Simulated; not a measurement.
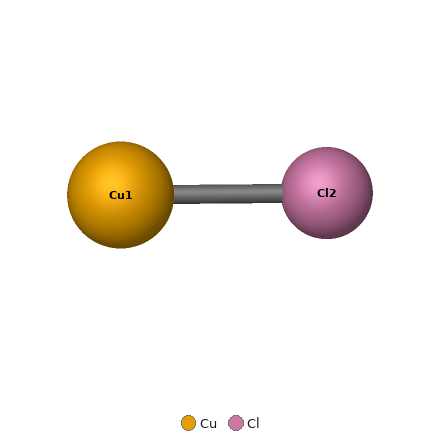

The system is ClCu; the picture shows the reference structure. First axis: separation of Cl2 and Cu1 along their line in the relaxed pair. Second axis: sideways slip of Cu1. Nothing is relaxed (both partners rigid). Grid: 15 × 15 points; 119 points were computed and 106 follow by symmetry. Points are written as (first, second). Energies are in eV, from the two partners as ions far apart, frozen as in the relaxed pair, each in its own basis (no counterpoise correction). Theory: RHF/def2-TZVPD.

Its coordinates:

```yaml
atoms:
  - { symbol: Cu, position_ang: [0.0000, 0.0000, -1.0900] }
  - { symbol: Cl, position_ang: [0.0000, 0.0000, 1.0900] }
```

Range: separation of Cl2 and Cu1 along their line in the relaxed pair from 1.831 to 4.431 Å; sideways slip of Cu1 from −2.200 to 2.200 Å.

Question: What landscape does the calculation give?

Answer: The lowest grid point is at (2.132 Å, −0.314 Å), −6.67 eV from the two partners as ions far apart, frozen as in the relaxed pair, each in its own basis (no counterpoise correction). The same energy is found at (2.132 Å, 0.314 Å). Some other grid points that lie below all their computed neighbours, which need not make them true minima: (2.002 Å, −0.943 Å) (0.0021 eV higher); (2.002 Å, 0.943 Å) (0.0021 eV higher). The energy also falls towards the edge at (1.831 Å, −1.257 Å) (0.0049 eV above the lowest) and (1.831 Å, 1.257 Å) (0.0049 eV above the lowest), where a further well may lie outside the range. The highest grid point, (4.431 Å, −2.200 Å), lies 3.65 eV above the lowest.

```csv
"second ↓, first →",1.831,1.896,2.002,2.132,2.281,2.446,2.625,2.816,3.019,3.232,3.454,3.686,3.926,4.175,4.431
2.200,−5.62,−5.54,−5.40,−5.23,−5.04,−4.83,−4.61,−4.39,−4.17,−3.95,−3.74,−3.54,−3.36,−3.18,−3.02
1.886,−6.08,−5.99,−5.84,−5.65,−5.43,−5.19,−4.93,−4.67,−4.41,−4.16,−3.92,−3.70,−3.49,−3.29,−3.11
1.571,−6.47,−6.39,−6.24,−6.04,−5.80,−5.53,−5.24,−4.94,−4.65,−4.36,−4.09,−3.84,−3.61,−3.39,−3.19
1.257,−6.66,−6.63,−6.53,−6.37,−6.13,−5.84,−5.52,−5.19,−4.86,−4.55,−4.25,−3.97,−3.72,−3.48,−3.27
0.943,−6.58,−6.65,−6.66,−6.57,−6.38,−6.10,−5.76,−5.41,−5.05,−4.71,−4.38,−4.08,−3.81,−3.56,−3.33
0.629,−6.23,−6.45,−6.63,−6.66,−6.53,−6.28,−5.94,−5.57,−5.19,−4.83,−4.48,−4.16,−3.88,−3.61,−3.38
0.314,−5.80,−6.16,−6.52,−6.67,−6.60,−6.38,−6.05,−5.68,−5.28,−4.90,−4.55,−4.22,−3.92,−3.65,−3.41
0.000,−5.60,−6.03,−6.46,−6.66,−6.62,−6.41,−6.09,−5.71,−5.32,−4.93,−4.57,−4.23,−3.93,−3.66,−3.42
−0.314,−5.80,−6.16,−6.52,−6.67,−6.60,−6.38,−6.05,−5.68,−5.28,−4.90,−4.55,−4.22,−3.92,−3.65,−3.41
−0.629,−6.23,−6.45,−6.63,−6.66,−6.53,−6.28,−5.94,−5.57,−5.19,−4.83,−4.48,−4.16,−3.88,−3.61,−3.38
−0.943,−6.58,−6.65,−6.66,−6.57,−6.38,−6.10,−5.76,−5.41,−5.05,−4.71,−4.38,−4.08,−3.81,−3.56,−3.33
−1.257,−6.66,−6.63,−6.53,−6.37,−6.13,−5.84,−5.52,−5.19,−4.86,−4.55,−4.25,−3.97,−3.72,−3.48,−3.27
−1.571,−6.47,−6.39,−6.24,−6.04,−5.80,−5.53,−5.24,−4.94,−4.65,−4.36,−4.09,−3.84,−3.61,−3.39,−3.19
−1.886,−6.08,−5.99,−5.84,−5.65,−5.43,−5.19,−4.93,−4.67,−4.41,−4.16,−3.92,−3.70,−3.49,−3.29,−3.11
−2.200,−5.62,−5.54,−5.40,−5.23,−5.04,−4.83,−4.61,−4.39,−4.17,−3.95,−3.74,−3.54,−3.36,−3.18,−3.02
```

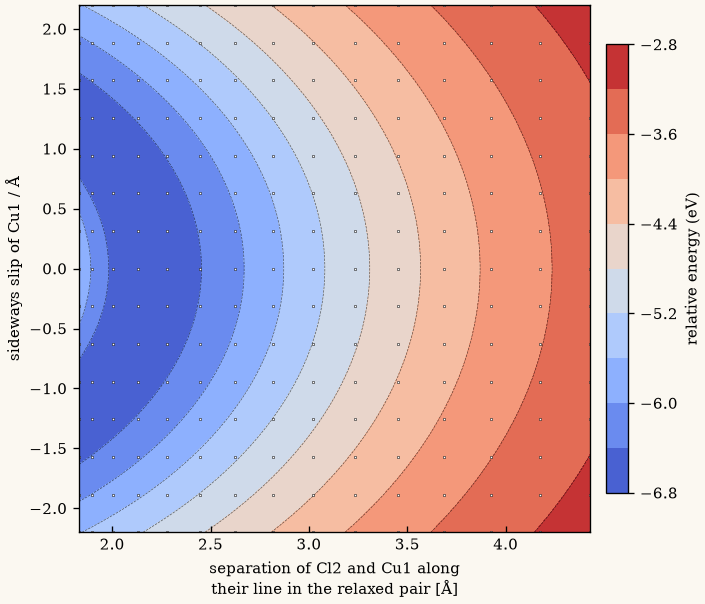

In the figure: filled contours, dots at the grid points. Between grid points the surface is interpolated.

The whole map (119 points run) took 4.1 min on 1 thread of Intel(R) Xeon(R) Platinum 8259CL CPU @ 2.50GHz (Skylake/Cascade Lake) (shared host).
